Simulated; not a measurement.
## Ge: geometry relaxation

Ge (1 atom in the cell), computed with DFT, PBEsol, PAW with the program's default frozen-core files, scalar-relativistic, no spin polarisation.

The structure was built on a prototype by a generator; it need not be a known phase. It belongs to a series of runs on one base structure; here: cell relaxed at zero pressure.

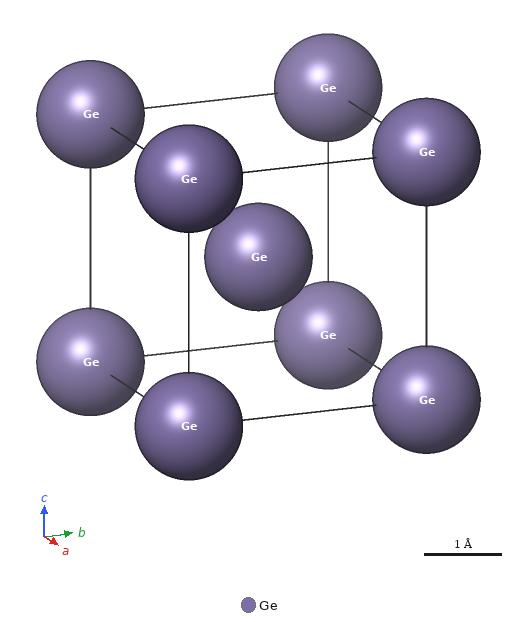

**Figure 1.** The structure as given in the input (spheres-only view of the cell 2 times as large as that of the calculation, set on its symmetry axes, seen slightly off an axis). An atom can appear more than once, as a periodic image.

The input:
```yaml
crystal:
  lattice:
    - [-1.6809877034, 1.6809877034, 1.6809877034]
    - [1.6809877034, -1.6809877034, 1.6809877034]
    - [1.6809877034, 1.6809877034, -1.6809877034]
  atoms:
    - { symbol: Ge, position: [0.0, 0.0, 0.0] }
kpoints:
  mp_grid: { grid: [19, 19, 19] }
scf:
  occupations: { method: fermi_dirac, width: 0.08 }
hamiltonian:
  xc: pbesol
  pseudopotentials: { kind: paw }
output:
  forces: true
  stress: true
  write_density: true
  write_potential: true
  elf: true
  volumetric_format: npy
relax:
  f_tol: 0.005
  max_steps: 40
  cell: {}
```

Hardware: 1 thread of Arm Neoverse V2, 112 GiB of memory available, shared host.

Launch command:
```bash
dft run input.yaml --threads 1 --pin off --max-ram 3584MiB --backend cpu --events-out ev --progress --plain --runs-dir out
```

Log:
```
Engine: dft, aarch64-unknown-linux-gnu
Pseudopotentials: kind: paw
Pseudopotential: Ge, paw, valence charge 14, recommended cutoff 420 eV (normal), Ge.paw
Functional definition: PBEsol
  exchange = pbesol_x
  correlation = pbesol_c
Crystal: 1 atoms, lattice volume = 19.000 Å³
Basis set: ecut = 420 eV, 369 PW (Γ), exchange–correlation on 40×40×40 points (8 copies of the dense FFT grid, shifted against one another)
Bands: 11, of which v1, the nominal top of the filled ones, is band 7 counted from 1 (6 counted from 0)
Symmetry: 48 space group operations
Space group: Im-3m (ITA 229), of the structure as read, at distance tolerance 2.7e-5 Å
k-points: 220 of 6859
Non-local potential: Ge, projectors of the file, l = 0: 2, l = 1: 2, l = 2: 3, l = 3: 1
PAW form: soft (Blöchl's): semilocal exchange-correlation on the pseudo side does not see the compensation charge
PAW frozen core: Ge, regenerated for the run's functional, and the local potential with it (the file was generated under x = pbe(κ = 0.804, μ = 0.2195149727645171), c = pbe(β = 0.06672455060314922))
PAW one-centre angular grid: Ge, 590 points (default); XC on 64 Gauss nodes
Initial density: superposition of atomic densities (neutral atoms: chi_scale 0, normalization atom), corrected by the library's trained network
Initial wavefunctions: pseudopotential atomic-orbital guess
Functional: x = pbesol(κ = 0.804, μ = 0.12345679012345678), c = pbesol(β = 0.046)
SCF iter   1: F=—  HF=-4253.220558 eV  |F-HF|=—  |Δ(HF+E_count)|=         —  Δρ=1.40e-3  dr2=2.37e-4  ethr=1.77e-3  ⟨swp⟩=5.2  Hψ=13380  notcnv=0
preconditioner: auto → none  [metal: Δε(μ)=0.052 eV  Ē_g=26.974 eV  σ=0.080 eV  W_gap=0.16  n_scr=0 (ndim 8)  ℏωp=31.9 eV  f_vac=0.000  D(μ)=0.44/eV (n_scr^D=0)]
SCF iter   2: F=—  HF=-4253.220119 eV  |F-HF|=—  |Δ(HF+E_count)|=   4.39e-4  Δρ=3.93e-4  dr2=9.66e-6  ethr=1.69e-6  ⟨swp⟩=2.0  Hψ=5720  notcnv=0
SCF iter   3: F=—  HF=-4253.220134 eV  |F-HF|=—  |Δ(HF+E_count)|=   1.53e-5  Δρ=1.97e-4  dr2=2.40e-6  ethr=6.90e-8  ⟨swp⟩=2.0  Hψ=3931  notcnv=0
iter 4 did not close the SCF: its close was put off for the readings that it lacked (scf_convergence_deferred on its scf_iter line)
SCF iter   4: F=-4253.220138 eV  HF=-4253.220138 eV  |F-HF|=6.66e-9  |Δ(HF+E_count)|=   3.76e-6  Δρ=1.22e-5  dr2=1.46e-8  ethr=1.71e-8  ⟨swp⟩=2.0  Hψ=2828  notcnv=0
iter 5 did not close the SCF: its close was put off for the readings that it lacked (scf_convergence_deferred on its scf_iter line)
SCF iter   5: F=-4253.220138 eV  HF=-4253.220138 eV  |F-HF|=1.49e-9  |Δ(HF+E_count)|=   9.03e-9  Δρ=2.23e-6  dr2=8.24e-10  ethr=1.04e-10  ⟨swp⟩=2.2  Hψ=3640  notcnv=0
SCF iter   6: F=-4253.220138 eV  HF=-4253.220138 eV  |F-HF|=0.00e0  |Δ(HF+E_count)|=  7.00e-10  Δρ=7.39e-8  dr2=4.10e-13  ethr=5.89e-12  ⟨swp⟩=4.0  Hψ=10664  notcnv=0
SCF 1 converged in 6 iterations: F = -4253.220138 eV  dr2 = 4.10e-13
  greatest PAW one-centre occupation: 0.998 electrons in one spin orbital (limit 2), on the Ge atom at site 0 (counted from 0), in its partial waves of l = 2
relax step   1: F+E_penalty+E_count = -4253.22013782 eV  Δ(F+E_penalty+E_count) = +0.000e0 eV  max|allowed force component| = 0.000e0 eV/Å  Δτ_max = 0.0000 Å  P = -2.689 GPa  Ω = 19.000 Å³  (6 SCF iters, accepted)
Crystal: 1 atoms, lattice volume = 18.003 Å³
Initial density: handed on by an earlier stage of this run
Initial wavefunctions: those handed on with the density
iter 1 solved again at ethr=7.38e-7 eV; its pass at ethr=3.10e-3 eV (dr2=1.03e-4 eV) is discarded
SCF iter   1: F=—  HF=-4253.225779 eV  |F-HF|=—  |Δ(HF+E_count)|=         —  Δρ=1.06e-3  dr2=1.08e-4  ethr=7.38e-7  ⟨swp⟩=2.3  Hψ=19068  notcnv=0
preconditioner: auto → none  [metal: Δε(μ)=0.058 eV  Ē_g=27.343 eV  σ=0.080 eV  W_gap=0.18  n_scr=0 (ndim 8)  ℏωp=32.7 eV  f_vac=0.000  D(μ)=0.42/eV (n_scr^D=0)]
SCF iter   2: F=—  HF=-4253.225818 eV  |F-HF|=—  |Δ(HF+E_count)|=   3.90e-5  Δρ=5.46e-4  dr2=2.09e-5  ethr=7.38e-7  ⟨swp⟩=2.0  Hψ=3638  notcnv=0
SCF iter   3: F=—  HF=-4253.225844 eV  |F-HF|=—  |Δ(HF+E_count)|=   2.58e-5  Δρ=7.12e-5  dr2=6.16e-7  ethr=1.49e-7  ⟨swp⟩=2.0  Hψ=3520  notcnv=0
SCF iter   4: F=-4253.225843 eV  HF=-4253.225843 eV  |F-HF|=2.50e-8  |Δ(HF+E_count)|=   3.99e-7  Δρ=1.79e-5  dr2=5.63e-8  ethr=7.14e-10  ⟨swp⟩=7.6  Hψ=13108  notcnv=0
SCF 2 converged in 4 iterations: F = -4253.225843 eV  dr2 = 5.63e-8
  Residual-converged pass: ⟨swp⟩=1.0  Hψ=3308  notcnv=0  max |occ|·‖R‖ = 7.1e-9 eV (tolerance 1.0e-8 eV)  dr2=5.63e-8  dr2_onsite=4.08e-8  max |Δocc| = 4.3e-10
relax step   2: F+E_penalty+E_count = -4253.22584335 eV  Δ(F+E_penalty+E_count) = -5.706e-3 eV  max|allowed force component| = 0.000e0 eV/Å  Δτ_max = 0.0000 Å  P = +1.108 GPa  Ω = 18.003 Å³  energy of the carried Pulay correction = +1.938e-4 eV  (4 SCF iters, dr2 threshold 1.00e-7 eV, accepted)
Crystal: 1 atoms, lattice volume = 18.283 Å³
iter 1 solved again at ethr=5.27e-8 eV; its pass at ethr=3.10e-3 eV (dr2=7.38e-6 eV) is discarded
SCF iter   1: F=—  HF=-4253.226665 eV  |F-HF|=—  |Δ(HF+E_count)|=         —  Δρ=3.16e-4  dr2=1.07e-5  ethr=5.27e-8  ⟨swp⟩=2.0  Hψ=18141  notcnv=0
preconditioner: auto → none  [metal: Δε(μ)=0.016 eV  Ē_g=27.272 eV  σ=0.080 eV  W_gap=0.05  n_scr=0 (ndim 8)  ℏωp=32.5 eV  f_vac=0.000  D(μ)=0.43/eV (n_scr^D=0)]
SCF iter   2: F=—  HF=-4253.226673 eV  |F-HF|=—  |Δ(HF+E_count)|=   7.79e-6  Δρ=1.59e-4  dr2=1.93e-6  ethr=5.27e-8  ⟨swp⟩=2.9  Hψ=3685  notcnv=0
SCF iter   3: F=—  HF=-4253.226675 eV  |F-HF|=—  |Δ(HF+E_count)|=   1.67e-6  Δρ=2.19e-5  dr2=5.98e-8  ethr=7.14e-10  ⟨swp⟩=5.9  Hψ=12363  notcnv=0
SCF iter   4: F=-4253.226675 eV  HF=-4253.226675 eV  |F-HF|=8.54e-10  |Δ(HF+E_count)|=   2.66e-8  Δρ=5.83e-6  dr2=5.20e-9  ethr=4.27e-10  ⟨swp⟩=6.5  Hψ=11212  notcnv=0
SCF 3 converged in 4 iterations: F = -4253.226675 eV  dr2 = 5.20e-9
relax step   3: F+E_penalty+E_count = -4253.22667476 eV  Δ(F+E_penalty+E_count) = -8.314e-4 eV  max|allowed force component| = 0.000e0 eV/Å  Δτ_max = 0.0000 Å  P = -0.076 GPa  Ω = 18.283 Å³  energy of the carried Pulay correction = +1.383e-4 eV  (4 SCF iters, dr2 threshold 1.00e-7 eV, accepted)
Crystal: 1 atoms, lattice volume = 18.265 Å³
iter 1 solved again at ethr=2.77e-10 eV; its pass at ethr=3.10e-3 eV (dr2=3.88e-8 eV) is discarded
SCF iter   1: F=—  HF=-4253.226678 eV  |F-HF|=—  |Δ(HF+E_count)|=         —  Δρ=1.98e-5  dr2=5.41e-8  ethr=2.77e-10  ⟨swp⟩=2.0  Hψ=17871  notcnv=0
preconditioner: auto → none  [metal: Δε(μ)=0.015 eV  Ē_g=27.271 eV  σ=0.080 eV  W_gap=0.05  n_scr=0 (ndim 8)  ℏωp=32.5 eV  f_vac=0.000  D(μ)=0.43/eV (n_scr^D=0)]
SCF iter   2: F=-4253.226683 eV  HF=-4253.226683 eV  |F-HF|=1.41e-9  |Δ(HF+E_count)|=   5.20e-6  Δρ=9.22e-6  dr2=7.99e-9  ethr=1.04e-10  ⟨swp⟩=4.0  Hψ=11559  notcnv=0
SCF 4 converged in 2 iterations: F = -4253.226683 eV  dr2 = 7.99e-9
relax step   4: F+E_penalty+E_count = -4253.22668282 eV  Δ(F+E_penalty+E_count) = -8.059e-6 eV  max|allowed force component| = 0.000e0 eV/Å  Δτ_max = 0.0000 Å  P = -0.002 GPa  Ω = 18.265 Å³  energy of the carried Pulay correction = +1.419e-4 eV  (2 SCF iters, dr2 threshold 1.46e-8 eV, accepted)
Initial wavefunctions: pseudopotential atomic-orbital guess (no wavefunctions were taken with the density)
iter 1 solved again at ethr=6.83e-9 eV; its pass at ethr=3.10e-3 eV (dr2=9.57e-7 eV) is discarded
SCF iter   1: F=—  HF=-4253.226532 eV  |F-HF|=—  |Δ(HF+E_count)|=         —  Δρ=2.46e-5  dr2=3.77e-8  ethr=6.83e-9  ⟨swp⟩=3.0  Hψ=19388  notcnv=0
preconditioner: auto → none  [metal: Δε(μ)=0.015 eV  Ē_g=27.272 eV  σ=0.080 eV  W_gap=0.05  n_scr=0 (ndim 8)  ℏωp=32.5 eV  f_vac=0.000  D(μ)=0.43/eV (n_scr^D=0)]
SCF iter   2: F=—  HF=-4253.226538 eV  |F-HF|=—  |Δ(HF+E_count)|=   5.10e-6  Δρ=2.14e-5  dr2=4.30e-8  ethr=2.69e-10  ⟨swp⟩=2.0  Hψ=3935  notcnv=0
SCF iter   3: F=—  HF=-4253.226538 eV  |F-HF|=—  |Δ(HF+E_count)|=  1.42e-10  Δρ=4.41e-6  dr2=1.01e-9  ethr=2.69e-10  ⟨swp⟩=2.8  Hψ=3540  notcnv=0
SCF iter   4: F=—  HF=-4253.226538 eV  |F-HF|=—  |Δ(HF+E_count)|=  2.53e-10  Δρ=9.53e-7  dr2=7.66e-11  ethr=7.20e-12  ⟨swp⟩=2.0  Hψ=3867  notcnv=0
SCF iter   5: F=-4253.226538 eV  HF=-4253.226538 eV  |F-HF|=0.00e0  |Δ(HF+E_count)|=  8.19e-12  Δρ=1.19e-8  dr2=1.04e-14  ethr=1.00e-12  ⟨swp⟩=4.9  Hψ=8111  notcnv=0
SCF 5 converged in 5 iterations: F = -4253.226538 eV  dr2 = 1.04e-14
relax step   5: F+E_penalty+E_count = -4253.22653759 eV  Δ(F+E_penalty+E_count) = +1.452e-4 eV  max|allowed force component| = 0.000e0 eV/Å  Δτ_max = 0.0000 Å  P = +0.001 GPa  Ω = 18.265 Å³  stress off target by 1.43e-3 GPa  SCF on the basis re-selected at this cell (its energy is not comparable with the rows above)  (5 SCF iters)
```

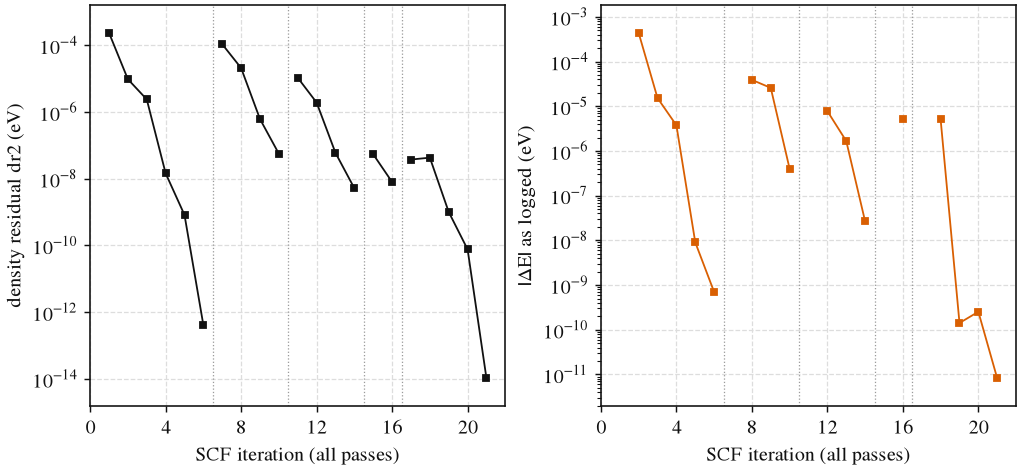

**Figure 2.** Convergence of the self-consistent field: density residual dr2 and size of the energy change against the SCF iteration. The dotted lines part the SCF passes of the relaxation: geometry steps, rejected trials and re-solves on a re-selected basis. The 5 passes take 2 to 6 iterations each, 21 in all.

```
basis re-selected at this cell: Δ(F+E_penalty+E_count) = +1.452e-4 eV, ΔP = +0.003 GPa vs the last step (what re-selecting the basis moved, of the pressure what is left beyond the Pulay correction that the steps carried, after the strain that the cell walked since its last selection, with what the two solves' SCF thresholds leave and, on support functions, any second-order correction that the steps lacked; it is no measure of the basis error at this ecutwfc). This SCF's stress stands 1.43e-3 GPa from its target on what of the cell is left free (relax.cell.stress_tol is 5.00e-2 GPa) and its largest allowed force component is 0.00e0 eV/Å (relax.f_tol is 5.00e-3 eV/Å): within both
SCF converged after 5 iterations
Free energy (F): -4253.226538 eV
Harris-Foulkes:  -4253.226538 eV  (|F-HF|=0.00e0)
Internal energy: -4253.217329 eV  (E = F + TS)
E sigma→0 (E₀):  -4253.221933 eV
Entropy (-TS):   -0.009209 eV (-9.209 meV/atom)
Fermi energy:    11.434583 eV
--- Per-component energies (eV) ---
  E_band       = -108.199054
  E_kinetic    = 110.753434
  E_local      = -2102.082205  (includes V_loc(G=0)·N_el)
  E_nonlocal   = 416.796032
  E_hartree    = 918.983536
  E_xc         = -75.305665
  E_vxc        = -65.037074  (∫ρ·V_xc dr)
  E_paw        = -1975.506825  (= ΣΔE_a)
  E_vpaw       = -306.596537  (= ΣTr[D̂ρ^β])
  E_aug_tail   = 0.000222  (compensation charges beyond the density's cutoff)
  E_ewald      = -1547.773793
  E_core_change = 0.917936  (= ΣΔE_core)
  E_smearing   = -0.009209  (= −TS)
  E_closure    = 0.000000  (closes the sum)
  Σ components = -4253.226538   (vs F -4253.226538, Δ=0.00e0)
--- Forces (eV/Å), atoms counted from 1 ---
  atom   1  Ge    -0.00000000    -0.00000000    -0.00000000
  max |Σ_I F_I| component: 1.85e-32 eV/Å
--- Stress (GPa, compression-positive) ---
        0.001426      -0.000000      -0.000000
        0.000000       0.001426       0.000000
        0.000000      -0.000000       0.001426
  P = ⅓ Tr σ = 0.0014 GPa (0.014 kbar)
--- Band table (eV; the first three rows and the last of 220) ---
  k-point 0: bands = ["-13.2795", "-13.2795", "-13.2795", "-13.1847", "-13.1847", "-1.9857", "20.9454", "20.9454", "20.9454", "26.5388", "26.5388"]
  k-point 1: bands = ["-13.2805", "-13.2783", "-13.2755", "-13.1857", "-13.1848", "-1.9105", "20.3203", "20.6383", "20.8655", "25.9488", "26.0564"]
  k-point 2: bands = ["-13.2831", "-13.2750", "-13.2637", "-13.1885", "-13.1851", "-1.6851", "18.7895", "19.9208", "20.6331", "24.9696", "24.9835"]
  k-point 219: bands = ["-13.3001", "-13.2993", "-13.1426", "-13.1426", "-13.1423", "8.7556", "10.9966", "10.9966", "11.0359", "15.8118", "16.0979"]
--- Relaxed structure (4 steps of the walk, 4 accepted, 1 SCFs on fresh bases) ---
  F+E_penalty+E_count = -4253.22653759 eV   max|allowed force component| = 0.000e0 eV/Å   (the final SCF, on the basis selected at the relaxed cell)
  cell:  # Å, volume = 18.2646 Å³
    - [-1.659014976672411, 1.659014976672411, 1.659014976672411]
    - [1.659014976672411, -1.659014976672411, 1.659014976672411]
    - [1.659014976672411, 1.659014976672411, -1.659014976672411]
  atoms:
    - { symbol: Ge, position: [0.0, 0.0, 0.0] }
```

File rho_z.tsv:
```
# z_ang	rho[e/angstrom^3]
# format = dft-planar-average/11
# lattice	-1.659014977	1.659014977	1.659014977
# lattice	1.659014977	-1.659014977	1.659014977
# lattice	1.659014977	1.659014977	-1.659014977
# sites	1
# site	32	0.000000000	0.000000000	0.000000000
0.000000	2.417342e0
0.143675	2.127475e0
0.287350	1.491793e0
0.431025	9.117962e-1
0.574700	5.561759e-1
0.718375	3.754514e-1
0.862049	2.836552e-1
1.005724	2.317443e-1
1.149399	2.020216e-1
1.293074	1.860770e-1
1.436749	1.804549e-1
1.580424	1.860770e-1
1.724099	2.020216e-1
1.867774	2.317443e-1
2.011449	2.836552e-1
2.155124	3.754514e-1
2.298799	5.561759e-1
2.442473	9.117962e-1
2.586148	1.491793e0
2.729823	2.127475e0
```

File v_z.tsv:
```
# z_ang	v_es[eV]	v_tot[eV]
# format = dft-planar-average/11
# xc	pbesol
# density_cutoff_ev	1680
# datasets	Ge=:simpson_from_first_knot:soft:shift=-1170623
# lattice	-1.659014977	1.659014977	1.659014977
# lattice	1.659014977	-1.659014977	1.659014977
# lattice	1.659014977	1.659014977	-1.659014977
# sites	1
# site	32	0.000000000	0.000000000	0.000000000
0.000000	-5.025154e-1	-1.298488e1
0.143675	-2.137758e-1	-1.261995e1
0.287350	6.177772e-1	-1.155611e1
0.431025	1.897418e0	-9.892820e0
0.574700	3.503078e0	-7.785672e0
0.718375	5.339072e0	-5.409898e0
0.862049	7.304458e0	-2.963753e0
1.005724	9.167980e0	-7.131433e-1
1.149399	1.057306e1	9.904008e-1
1.293074	1.133673e1	1.938906e0
1.436749	1.156443e1	2.225146e0
1.580424	1.133673e1	1.938906e0
1.724099	1.057306e1	9.904008e-1
1.867774	9.167980e0	-7.131433e-1
2.011449	7.304458e0	-2.963753e0
2.155124	5.339072e0	-5.409898e0
2.298799	3.503078e0	-7.785672e0
2.442473	1.897418e0	-9.892820e0
2.586148	6.177772e-1	-1.155611e1
2.729823	-2.137758e-1	-1.261995e1
```

Trajectory as extended XYZ (Å, eV, eV/Å), 5 frames, from step=1 to step=5:
```
1
Lattice="-1.6810 1.6810 1.6810 1.6810 -1.6810 1.6810 1.6810 1.6810 -1.6810" Properties=species:S:1:pos:R:3:forces:R:3 step=1 energy=-4253.22014 pressure_GPa=-2.69
Ge    0.0000    0.0000    0.0000    0.0000   0.0000   0.0000
1
Lattice="-1.6511 1.6511 1.6511 1.6511 -1.6511 1.6511 1.6511 1.6511 -1.6511" Properties=species:S:1:pos:R:3:forces:R:3 step=2 energy=-4253.22584 pressure_GPa=1.11
Ge    0.0000    0.0000    0.0000    0.0000   0.0000   0.0000
1
Lattice="-1.6596 1.6596 1.6596 1.6596 -1.6596 1.6596 1.6596 1.6596 -1.6596" Properties=species:S:1:pos:R:3:forces:R:3 step=3 energy=-4253.22667 pressure_GPa=-0.08
Ge    0.0000    0.0000    0.0000    0.0000   0.0000   0.0000
1
Lattice="-1.6590 1.6590 1.6590 1.6590 -1.6590 1.6590 1.6590 1.6590 -1.6590" Properties=species:S:1:pos:R:3:forces:R:3 step=4 energy=-4253.22668 pressure_GPa=-0.00
Ge    0.0000    0.0000    0.0000    0.0000   0.0000   0.0000
1
Lattice="-1.6590 1.6590 1.6590 1.6590 -1.6590 1.6590 1.6590 1.6590 -1.6590" Properties=species:S:1:pos:R:3:forces:R:3 step=5 energy=-4253.22654 pressure_GPa=0.00
Ge    0.0000    0.0000    0.0000    0.0000   0.0000   0.0000
```

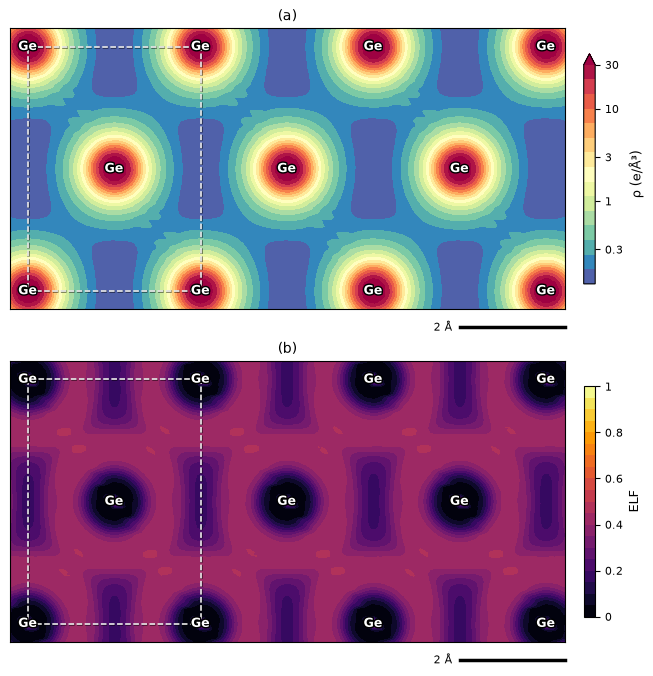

**Figure 3.** (a) valence electron density; (b) electron localisation function on the (101̄) plane of the conventional cell. Away from the nuclei the density in this plane falls to 0.13 e/Å³ at its lowest. Core electrons are frozen (PAW), so the fields are smoothed inside the atomic spheres.

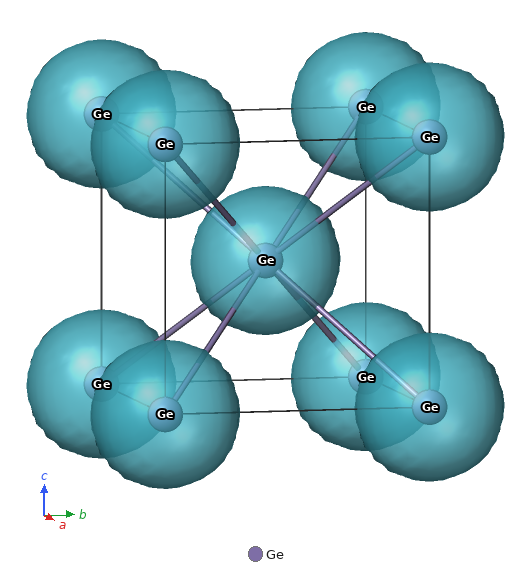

**Figure 4.** Isosurface of the valence electron density at 0.5 e/Å³ (cyan), seen slightly off an axis. Sticks mark near contacts. The outline is the cell set on symmetry axes. At this value the density breaks into separate islands; it holds about 75 % of the electrons treated as valence (semicore included). It is pinched off along the Ge–Ge (2.87 Å) contacts. On the grid the lowest density along these lines, outside the cores, is 0.23 e/Å³ (Ge–Ge, 2.87 Å).

Results in brief:

```tsv
quantity	value
outcome	converged
space group (tolerance 0.01 Å)	Im-3m (229)
electrons treated	14
free energy	−4253.2265 eV
Fermi energy	11.435 eV
pressure	0.00 GPa
final volume	18.26 Å³
largest force (length of the vector) at the end	under 0.001 eV/Å
final cell	a = 2.873 Å, b = 2.873 Å, c = 2.873 Å, α = 109.47°, β = 109.47°, γ = 109.47°
wall time	9.4 s
peak memory	0.33 GiB
```
